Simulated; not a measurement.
## Single-point calculation, with input and output: C₂H₅FN₂Si

System: C₂H₅FN₂Si, SMILES NC1=C([SiH2]F)N1.
Method: RKS SPW92/aug-cc-pVTZ.

The geometry comes from this level: PBE0-D4/def2-TZVP.

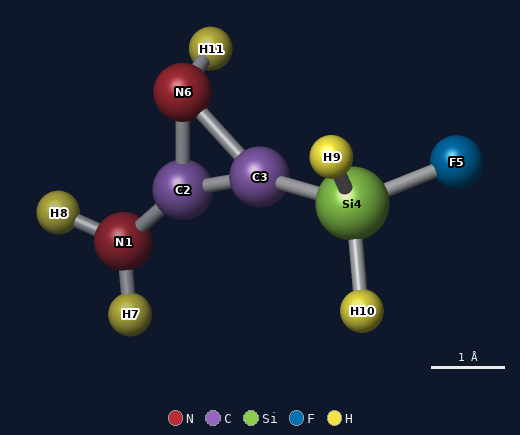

Fig. 1: The input geometry (ball-and-stick view, seen at a tilt; atoms are numbered from 1 in the order of the input).

Input file:
```yaml
crystal:
  periodic: [false, false, false]
  atoms:
    - {symbol: N, position_ang: [-0.847996, -1.472752, 1.479049]}
    - {symbol: C, position_ang: [-0.178420, -0.492810, 0.886011]}
    - {symbol: C, position_ang: [0.095672, 0.308201, -0.102062]}
    - {symbol: Si, position_ang: [0.350575, 0.852856, -1.790672]}
    - {symbol: F, position_ang: [-0.206281, 2.339181, -2.026344]}
    - {symbol: N, position_ang: [0.885632, 0.339624, 1.282230]}
    - {symbol: H, position_ang: [-1.444181, -2.069301, 0.932364]}
    - {symbol: H, position_ang: [-0.487838, -1.835258, 2.344903]}
    - {symbol: H, position_ang: [1.791065, 0.908936, -2.132180]}
    - {symbol: H, position_ang: [-0.406393, -0.048116, -2.694207]}
    - {symbol: H, position_ang: [0.513762, 1.112339, 1.841407]}
basis:
  gaussian: {orbitals: aug-cc-pVTZ, final_grid: {core_spheres: 20, valence_spheres: 16, degree: 47}}
hamiltonian: {xc: {name: SPW92}}
outputs: {forces: true}
```

Run on 4 threads of Arm Neoverse V2, 23 GiB of memory available, shared host.

Launched with:
```bash
dft run in.yaml --threads 4 --pin off --events-out ev --progress --plain --max-ram 10444MiB
```

Log:
```
Error: YAML parse error: error: line 18 column 1: unknown field `outputs`, expected one of crystal, accuracy, basis, kpoints, hamiltonian, magnetization, projection, total_charge, correlation, batch, efield, external_charges, scf, relax, neb, saddle, md, ramp, phonons, dielectric, real_time, elastic, magnetic_configurations, gw, evaluate, workflow, output, checkpoint, execution
  --> <input>:18:1
   |
16 |   gaussian: {orbitals: aug-cc-pVTZ, final_grid: {core_spheres: 20…
17 | hamiltonian: {xc: {name: SPW92}}
18 | outputs: {forces: true}
   | ^ unknown field `outputs`, expected one of crystal, accuracy, basis, kpoints, hamiltonian, magnetization, projection, total_charge, correlation, batch, efield, external_charges, scf, relax, neb, saddle, md, ramp, phonons, dielectric, real_time, elastic, magnetic_configurations, gw, evaluate, workflow, output, checkpoint, execution
```

What the run reported:

```csv
quantity,value
outcome,refused by the program
```

Diagnosis:

This input holds a deliberate fault: key. The program refused the input: “YAML parse error: error: line 18 column 1: unknown field `outputs`, expected one of crystal, accuracy, basis, kpoints, hamiltonian, magnetization, projection, total_charge, correlation, batch, efield, external_charges, scf, relax, neb, saddle, md, ramp, phonons, dielectric, real_time, elastic, magnetic_configurations, …”

Time and hardware: the run behind this (11 atoms in its input) lasted 0.05 s of wall time on 4 threads of Arm Neoverse V2. The machine was shared, and the program was a development build.
